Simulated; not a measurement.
# Random alloy of the zinc-blende GaP-GaAs line, x = 0.25 (64 atoms) under strain

How stiff is random alloy of the zinc-blende GaP-GaAs line, x = 0.25 (64 atoms), and how do its levels respond to strain?

Calculated with an electronic-structure code; Kohn-Sham DFT, PBEsol, PAW (set soft_2), plane waves.

## (1) Set-up

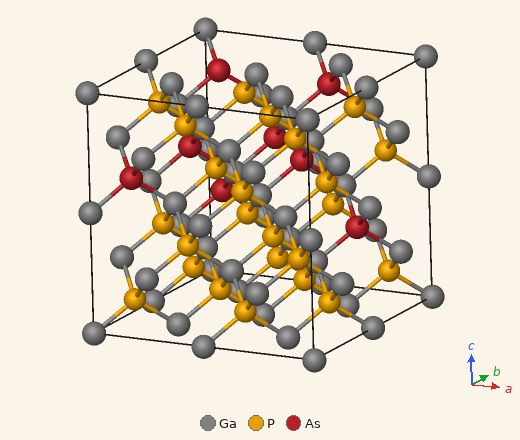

The starting structure, seen slightly off an axis (gallium grey, phosphorus orange, arsenic red). Bonds to atoms that aren't drawn are left out. Some periodic images of atoms are drawn too.

The cell holds 64 atoms: 32 Ga, 24 P and 8 As. Its edges and angles: a = 11.140 Å, b = 11.140 Å, c = 11.140 Å, α = 90.0°, β = 90.0°, γ = 90.0°. It derives from GaP (zinc-blende GaP-GaAs) and GaAs, repeated 2×2×2. Zinc-blende GaP-GaAs: 64 atoms, 8 of 32 P sites given to As at random, cell and internal coordinates interpolated linearly between the end members (Vegard's rule); not relaxed, displaced by a Gaussian of 0.02 Å. Lattice constants are starting values near those of PBE.

What the set-up can't give: The Brillouin zone is sampled at Γ only.

## (2) Single point at the start

A single point comes first, to see the forces before anything moves.

input.yaml reads:

```yaml
crystal:
  lattice:
    - [11.14, 0.0, 0.0]
    - [0.0, 11.14, 0.0]
    - [0.0, 0.0, 11.14]
  atoms:
    - { symbol: Ga, position: [0.00292, 0.9989, 0.99905] }
    - { symbol: P, position: [0.12307, 0.12655, 0.12087] }
    - { symbol: Ga, position: [0.00313, 0.24863, 0.25057] }
    - { symbol: P, position: [0.12455, 0.37762, 0.3713] }
    - { symbol: Ga, position: [0.24942, 0.99931, 0.25204] }
    - { symbol: P, position: [0.37303, 0.12469, 0.37342] }
    - { symbol: Ga, position: [0.25008, 0.25105, 0.99802] }
    - { symbol: P, position: [0.37706, 0.37662, 0.1259] }
    - { symbol: Ga, position: [0.00162, 0.99877, 0.49978] }
    - { symbol: As, position: [0.12332, 0.12452, 0.62595] }
    - { symbol: Ga, position: [0.99876, 0.24929, 0.74877] }
    - { symbol: P, position: [0.12348, 0.37379, 0.87498] }
    - { symbol: Ga, position: [0.24799, 0.00042, 0.75298] }
    - { symbol: P, position: [0.37633, 0.12466, 0.87341] }
    - { symbol: Ga, position: [0.24866, 0.25304, 0.50009] }
    - { symbol: P, position: [0.37386, 0.37534, 0.62877] }
    - { symbol: Ga, position: [0.00022, 0.50111, 0.00054] }
    - { symbol: P, position: [0.12437, 0.62295, 0.12437] }
    - { symbol: Ga, position: [0.99962, 0.75105, 0.25151] }
    - { symbol: As, position: [0.12667, 0.87551, 0.37659] }
    - { symbol: Ga, position: [0.24865, 0.50225, 0.25092] }
    - { symbol: P, position: [0.37446, 0.62588, 0.37486] }
    - { symbol: Ga, position: [0.25203, 0.75273, 0.00392] }
    - { symbol: P, position: [0.37249, 0.87241, 0.12409] }
    - { symbol: Ga, position: [0.00029, 0.50157, 0.50057] }
    - { symbol: As, position: [0.12137, 0.62445, 0.62649] }
    - { symbol: Ga, position: [0.00041, 0.75137, 0.7496] }
    - { symbol: As, position: [0.12464, 0.87533, 0.87574] }
    - { symbol: Ga, position: [0.25036, 0.50021, 0.7488] }
    - { symbol: P, position: [0.37568, 0.62522, 0.87703] }
    - { symbol: Ga, position: [0.25215, 0.75033, 0.49933] }
    - { symbol: As, position: [0.37385, 0.87576, 0.62514] }
    - { symbol: Ga, position: [0.49938, 8.0e-05, 0.99889] }
    - { symbol: P, position: [0.62625, 0.1242, 0.1272] }
    - { symbol: Ga, position: [0.50072, 0.25107, 0.24803] }
    - { symbol: P, position: [0.6253, 0.37633, 0.37329] }
    - { symbol: Ga, position: [0.74952, 6.0e-05, 0.24753] }
    - { symbol: P, position: [0.87557, 0.12652, 0.37346] }
    - { symbol: Ga, position: [0.75063, 0.24764, 0.99993] }
    - { symbol: P, position: [0.8721, 0.37701, 0.12573] }
    - { symbol: Ga, position: [0.49996, 0.99861, 0.50229] }
    - { symbol: P, position: [0.62853, 0.12166, 0.62722] }
    - { symbol: Ga, position: [0.50292, 0.25061, 0.74785] }
    - { symbol: P, position: [0.62655, 0.37468, 0.87392] }
    - { symbol: Ga, position: [0.74779, 0.00099, 0.75142] }
    - { symbol: P, position: [0.87388, 0.12593, 0.87295] }
    - { symbol: Ga, position: [0.75144, 0.25008, 0.49967] }
    - { symbol: P, position: [0.87482, 0.37656, 0.62635] }
    - { symbol: Ga, position: [0.50095, 0.50025, 0.00014] }
    - { symbol: P, position: [0.62611, 0.62542, 0.12623] }
    - { symbol: Ga, position: [0.49944, 0.74563, 0.25187] }
    - { symbol: P, position: [0.62893, 0.87579, 0.37482] }
    - { symbol: Ga, position: [0.74976, 0.49979, 0.25003] }
    - { symbol: As, position: [0.87299, 0.62407, 0.37321] }
    - { symbol: Ga, position: [0.75045, 0.74947, 0.00089] }
    - { symbol: P, position: [0.87469, 0.87677, 0.12538] }
    - { symbol: Ga, position: [0.50393, 0.4966, 0.49884] }
    - { symbol: As, position: [0.62662, 0.62954, 0.62455] }
    - { symbol: Ga, position: [0.50008, 0.74959, 0.75239] }
    - { symbol: As, position: [0.62448, 0.87622, 0.87443] }
    - { symbol: Ga, position: [0.74772, 0.50056, 0.7509] }
    - { symbol: P, position: [0.87732, 0.6248, 0.87389] }
    - { symbol: Ga, position: [0.75101, 0.75043, 0.5005] }
    - { symbol: P, position: [0.87487, 0.87708, 0.62566] }
kpoints:
  mp_grid: { grid: [1, 1, 1] }
hamiltonian:
  xc: pbesol
scf:
  occupations: { method: fixed }
output:
  forces: true
```

On the command line:

```bash
dft run input.yaml --threads 4 --pin off --max-ram 8192MiB --backend cpu --events-out ev --progress --plain --runs-dir out
```

Numbers of over 12 decimals in the logs are rounded to 6 here.

Log:

```text
[...]
Pseudopotentials: kind: paw
Pseudopotential: Ga, paw, valence charge 13, recommended cutoff 420 eV (normal), Ga.paw
Pseudopotential: P, paw, valence charge 5, recommended cutoff 420 eV (normal), P.paw
Pseudopotential: As, paw, valence charge 15, recommended cutoff 420 eV (normal), As.paw
[...]
Crystal: 64 atoms, lattice volume = 1382.470 Å³
Basis set: ecut = 420 eV, 27081 PW (Γ), exchange–correlation on 150×150×150 points (8 copies of the dense FFT grid, shifted against one another)
Bands: 394, of which v1, the nominal top of the filled ones, is band 328 counted from 1 (327 counted from 0)
Symmetry: 1 space group operations
Space group: P1 (ITA 1), of the structure as read, at distance tolerance 1.1e-4 Å
k-points: 1
[...]
Initial density: superposition of atomic densities (neutral atoms: chi_scale 0, normalization atom), corrected by the library's trained network
Initial wavefunctions: pseudopotential atomic-orbital guess
[...]
SCF iter   1: F=—  HF=-176065.118042 eV  |F-HF|=—  |Δ(HF+E_count)|=         —  Δρ=1.96e-3  dr2=9.11e-2  ethr=1.77e-3  ⟨swp⟩=5.0  Hψ=1190  notcnv=0  defer=61
preconditioner: auto → Resta (q_TF=auto, 2.410 Å⁻¹)  ε∞=4.0  [insulator: Δε(μ)=1.057 eV  Ē_g=13.833 eV  n_scr=340 (ndim 8)  ℏωp=24.0 eV  f_vac=0.033  ε∞_Penn≈4.0]
[...]
SCF iter   7: F=—  HF=-176065.022116 eV  |F-HF|=—  |Δ(HF+E_count)|=   5.37e-6  Δρ=4.36e-6  dr2=4.53e-7  ethr=4.49e-10  ⟨swp⟩=3.0  Hψ=724  notcnv=0  defer=64
SCF iter   8: F=-176065.022116 eV  HF=-176065.022116 eV  |F-HF|=3.17e-8  |Δ(HF+E_count)|=   3.19e-7  Δρ=1.26e-6  dr2=2.26e-8  ethr=1.52e-11  ⟨swp⟩=5.0  Hψ=1392  notcnv=0
SCF 1 converged in 8 iterations: F = -176065.022116 eV  dr2 = 2.26e-8
[...]
SCF converged after 8 iterations
Free energy (F): -176065.022116 eV
Harris-Foulkes:  -176065.022116 eV  (|F-HF|=3.17e-8)
Internal energy: -176065.022116 eV  (E = F + TS)
E sigma→0 (E₀):  -176065.022116 eV
Fermi energy:    6.900432 eV
--- Per-component energies (eV) ---
[...]
Σ components = -176065.022116   (vs F -176065.022116, Δ=0.00e0)
--- Forces (eV/Å), atoms counted from 1 ---
  atom   1  Ga    -0.87571838     0.58897710     0.36431586
  atom   2  P      0.38598288    -0.15927420     0.38049622
  atom   3  Ga    -0.38013448     0.22628658    -0.27639792
  atom   4  P      0.06866606    -0.13122100     0.45354134
[...]
atom  64  P     -0.01761944    -0.08628929    -0.01298006
  max |Σ_I F_I| component: 9.23e-6 eV/Å
```

Run time: 13 s. Hardware: 4 threads of Arm Neoverse V2, shared host; peak memory 1.7 GiB.

The column dr2 measures how far the density is from self-consistency, as an energy; F and HF (Harris–Foulkes) agree once it is small.

The r.m.s. force at the start is 0.32 eV/Å.

## (3) Cell and atoms relaxed

Cell and atoms are freed together, to release stress as well as forces.

input.yaml reads:

```yaml
crystal:
  lattice:
    - [11.14, 0.0, 0.0]
    - [0.0, 11.14, 0.0]
    - [0.0, 0.0, 11.14]
  atoms:
    [... the 64 atom lines of step 2 ...]
kpoints:
  mp_grid: { grid: [1, 1, 1] }
hamiltonian:
  xc: pbesol
scf:
  occupations: { method: fixed }
output:
  forces: true
relax:
  f_tol: 0.05
  max_steps: 150
  cell: {}
```

Log:

```text
[...]
Crystal: 64 atoms, lattice volume = 1382.470 Å³
Basis set: ecut = 420 eV, 27081 PW (Γ), exchange–correlation on 150×150×150 points (8 copies of the dense FFT grid, shifted against one another)
Bands: 394, of which v1, the nominal top of the filled ones, is band 328 counted from 1 (327 counted from 0)
Symmetry: 1 space group operations
[...]
k-points: 1
[...]
SCF iter   1: F=—  HF=-176065.118042 eV  |F-HF|=—  |Δ(HF+E_count)|=         —  Δρ=1.96e-3  dr2=9.11e-2  ethr=1.77e-3  ⟨swp⟩=5.0  Hψ=1190  notcnv=0  defer=61
[...]
SCF iter   7: F=—  HF=-176065.022116 eV  |F-HF|=—  |Δ(HF+E_count)|=   5.37e-6  Δρ=4.36e-6  dr2=4.53e-7  ethr=4.49e-10  ⟨swp⟩=3.0  Hψ=724  notcnv=0  defer=64
SCF iter   8: F=-176065.022116 eV  HF=-176065.022116 eV  |F-HF|=3.18e-8  |Δ(HF+E_count)|=   3.19e-7  Δρ=1.26e-6  dr2=2.25e-8  ethr=1.52e-11  ⟨swp⟩=5.0  Hψ=1392  notcnv=0
SCF 1 converged in 8 iterations: F = -176065.022116 eV  dr2 = 2.25e-8
[...]
relax step   1: F+E_penalty+E_count = -176065.02211638 eV  Δ(F+E_penalty+E_count) = +0.000e0 eV  max|allowed force component| = 9.739e-1 eV/Å  Δτ_max = 0.0000 Å  P = -2.606 GPa  Ω = 1382.470 Å³  (8 SCF iters, dr2 threshold 1.00e-7 eV, accepted)
[...]
relax step   2: F+E_penalty+E_count = -176066.29174101 eV  Δ(F+E_penalty+E_count) = -1.270e0 eV  max|allowed force component| = 2.679e-1 eV/Å  Δτ_max = 0.0966 Å  P = -0.428 GPa  Ω = 1339.296 Å³  energy of the carried Pulay correction = +8.916e-3 eV  (7 SCF iters, dr2 threshold 6.40e-6 eV, accepted)
[...]
relax step   3: F+E_penalty+E_count = -176066.34585570 eV  Δ(F+E_penalty+E_count) = -5.411e-2 eV  max|allowed force component| = 3.919e-2 eV/Å  Δτ_max = 0.0416 Å  P = +0.154 GPa  Ω = 1329.704 Å³  energy of the carried Pulay correction = +1.094e-2 eV  (6 SCF iters, dr2 threshold 4.48e-6 eV, accepted)
[...]
relax step   4: F+E_penalty+E_count = -176066.34773040 eV  Δ(F+E_penalty+E_count) = -1.875e-3 eV  max|allowed force component| = 2.367e-3 eV/Å  Δτ_max = 0.0054 Å  P = +0.001 GPa  Ω = 1332.142 Å³  energy of the carried Pulay correction = +1.042e-2 eV  (6 SCF iters, dr2 threshold 7.51e-8 eV, accepted)
[...]
relax step   5: F+E_penalty+E_count = -176066.33645862 eV  Δ(F+E_penalty+E_count) = +1.127e-2 eV  max|allowed force component| = 2.370e-3 eV/Å  Δτ_max = 0.0000 Å  P = +0.001 GPa  Ω = 1332.142 Å³  stress off target by 5.09e-3 GPa  SCF on the basis re-selected at this cell (its energy is not comparable with the rows above)  (6 SCF iters)
basis re-selected at this cell: Δ(F+E_penalty+E_count) = +1.127e-2 eV, ΔP = +0.000 GPa vs the last step (what re-selecting the basis moved, of the pressure what is left beyond the Pulay correction that the steps carried, after the strain that the cell walked since its last selection, [...]
SCF converged after 6 iterations
Free energy (F): -176066.336459 eV
[...]
Internal energy: -176066.336459 eV  (E = F + TS)
E sigma→0 (E₀):  -176066.336459 eV
Fermi energy:    7.359779 eV
[...]
Σ components = -176066.336459   (vs F -176066.336459, Δ=0.00e0)
--- Forces (eV/Å), atoms counted from 1 ---
  atom   1  Ga    -0.00070681    -0.00103028    -0.00007286
  atom   2  P     -0.00006406    -0.00053580     0.00043144
  atom   3  Ga     0.00040123     0.00052455    -0.00074831
  atom   4  P     -0.00093316     0.00007110    -0.00000723
[...]
atom  64  P     -0.00206429     0.00025591    -0.00074379
  max |Σ_I F_I| component: 3.00e-7 eV/Å
--- Stress (GPa, compression-positive) ---
        0.002784      -0.002028       0.001499
       -0.002028      -0.000228      -0.001702
        0.001499      -0.001702       0.001547
  P = ⅓ Tr σ = 0.0014 GPa (0.014 kbar)
--- Relaxed structure (4 steps of the walk, 4 accepted, 1 SCFs on fresh bases) ---
  F+E_penalty+E_count = -176066.33645862 eV   max|allowed force component| = 2.370e-3 eV/Å   (the final SCF, on the basis selected at the relaxed cell)
  cell:  # Å, volume = 1332.1420 Å³
    - [11.003237, 0.000199763, -0.000332993]
    - [0.000199763, 11.003429, -4.339432350097079e-5]
    - [-0.000332993, -4.339432350097079e-5, 11.002770]
  atoms:
    - { symbol: Ga, position: [-0.00332382, 1.004433, 1.003645] }
    - { symbol: P, position: [0.125116, 0.127436, 0.125066] }
    - { symbol: Ga, position: [6.07331947094254e-5, 0.250245, 0.249882] }
    - { symbol: P, position: [0.126113, 0.374063, 0.372867] }
[...]
- { symbol: P, position: [0.872924, 0.877454, 0.625205] }
```

Run time: 63 s. Hardware: 4 threads; peak memory 1.8 GiB; 4 min of CPU time.

The relaxation converged after 4 steps, with a largest force component of 0.0024 eV/Å.

## (4) Single point at the relaxed geometry

One more single point at the end of the walk gives the fuller output and checks the residual forces.

input.yaml reads:

```yaml
crystal:
  lattice:
    - [11.00324, 0.0002, -0.00033]
    - [0.0002, 11.00343, -4.0e-05]
    - [-0.00033, -4.0e-05, 11.00277]
  atoms:
    - { symbol: Ga, position: [0.99668, 0.00443, 0.00364] }
    - { symbol: P, position: [0.12512, 0.12744, 0.12507] }
    - { symbol: Ga, position: [6.0e-05, 0.25024, 0.24988] }
    - { symbol: P, position: [0.12611, 0.37406, 0.37287] }
    - { symbol: Ga, position: [0.25331, 0.00446, 0.24677] }
    - { symbol: P, position: [0.37717, 0.1274, 0.37287] }
    [... 52 atom lines left out ...]
    - { symbol: Ga, position: [0.49743, 0.74621, 0.75448] }
    - { symbol: As, position: [0.62603, 0.8763, 0.87714] }
    - { symbol: Ga, position: [0.75271, 0.49648, 0.75349] }
    - { symbol: P, position: [0.87507, 0.62307, 0.87728] }
    - { symbol: Ga, position: [0.74885, 0.75636, 0.49943] }
    - { symbol: P, position: [0.87292, 0.87745, 0.6252] }
kpoints:
  mp_grid: { grid: [1, 1, 1] }
hamiltonian:
  xc: pbesol
scf:
  occupations: { method: fixed }
output:
  forces: true
  stress: true
  populations: true
  dos:
    method: { smearing: { sigma: 0.15 } }
    de: 0.1
    projected: { site_lists: { As: [As], Ga: [Ga], P: [P] } }
  eigenvalues: true
  write_density: true
  write_potential: true
  volumetric_format: npy
  elf: true
```

Log:

```text
[...]
Crystal: 64 atoms, lattice volume = 1332.143 Å³
Basis set: ecut = 420 eV, 26001 PW (Γ), exchange–correlation on 150×150×150 points (8 copies of the dense FFT grid, shifted against one another)
Bands: 394, of which v1, the nominal top of the filled ones, is band 328 counted from 1 (327 counted from 0)
Symmetry: 1 space group operations
[...]
k-points: 1
[...]
SCF iter   1: F=—  HF=-176066.436339 eV  |F-HF|=—  |Δ(HF+E_count)|=         —  Δρ=1.94e-3  dr2=8.32e-2  ethr=1.77e-3  ⟨swp⟩=6.0  Hψ=1258  notcnv=0  defer=57
[...]
SCF iter   8: F=-176066.336458 eV  HF=-176066.336458 eV  |F-HF|=1.27e-8  |Δ(HF+E_count)|=   2.11e-7  Δρ=1.56e-6  dr2=3.92e-8  ethr=1.52e-11  ⟨swp⟩=22.0  Hψ=3998  notcnv=0
SCF 1 converged in 8 iterations: F = -176066.336458 eV  dr2 = 3.92e-8
[...]
SCF converged after 8 iterations
Free energy (F): -176066.336458 eV
[...]
Internal energy: -176066.336458 eV  (E = F + TS)
E sigma→0 (E₀):  -176066.336458 eV
Fermi energy:    7.359824 eV
[...]
--- Forces (eV/Å), atoms counted from 1 ---
  atom   1  Ga    -0.00071914    -0.00021064     0.00076787
  atom   2  P     -0.00042706    -0.00114365    -0.00043311
  atom   3  Ga     0.00033387     0.00082373    -0.00018885
  atom   4  P     -0.00097463     0.00041768    -0.00077478
  atom   5  Ga    -0.00074062    -0.00067708     0.00098920
  atom   6  P      0.00093176     0.00032793    -0.00061435
  atom   7  Ga    -0.00072210     0.00106683     0.00033129
  atom   8  P      0.00035071    -0.00177342     0.00059948
  atom   9  Ga    -0.00144278     0.00241951    -0.00043885
  atom  10  As     0.00093133    -0.00030517     0.00064128
  atom  11  Ga     0.00057278     0.00025217     0.00024467
  atom  12  P      0.00111908     0.00058242    -0.00022914
  atom  13  Ga     0.00002017     0.00111449    -0.00006939
  atom  14  P     -0.00021122     0.00025333    -0.00127351
[...]
atom  63  Ga    -0.00100505     0.00095626    -0.00094525
  atom  64  P     -0.00154960     0.00075219     0.00007956
  max |Σ_I F_I| component: 2.79e-6 eV/Å
--- Stress (GPa, compression-positive) ---
        0.002738      -0.002562       0.000995
       -0.002562      -0.000268      -0.001844
        0.000995      -0.001844       0.001513
  P = ⅓ Tr σ = 0.0013 GPa (0.013 kbar)
--- Band table (eV) ---
[...]
--- Löwdin populations: 64 sites ---
  site symbol       q [e]
     0     Ga     12.9515
     1      P      4.9969
     2     Ga     12.9524
[...]
63      P      4.9926
  spilling = 0.002176 (of n_electrons = 656.000000)
```

The job ended after 25 s (4 threads; peak memory 1.7 GiB).

The run gave:

| Item | Value |
| --- | --- |
| free energy | -176066.3365 eV |
| free energy per atom | -2751.0365 eV/atom |
| SCF cycles | 8 |
| pressure | 0.001327 GPa |
| r.m.s. force component | 0.00086 eV/Å |
| longest force | 0.00338 eV/Å |
| Fermi energy | 7.36 eV |
| gap (highest filled to lowest empty level) | 1.325 eV |
| spilling of the projection | 0.002176 |

(Part 1 of 2 ends here.)

[Logs are printed without paths, hosts, clocks, repeated set-up lines and the standing remarks that a program may print on its own settings, such as how far it seeks lower states.]

[Hosts, paths, dates, database ids (printed as entryN), source tags and the programs' standing remarks are cut or masked in the printed files.]
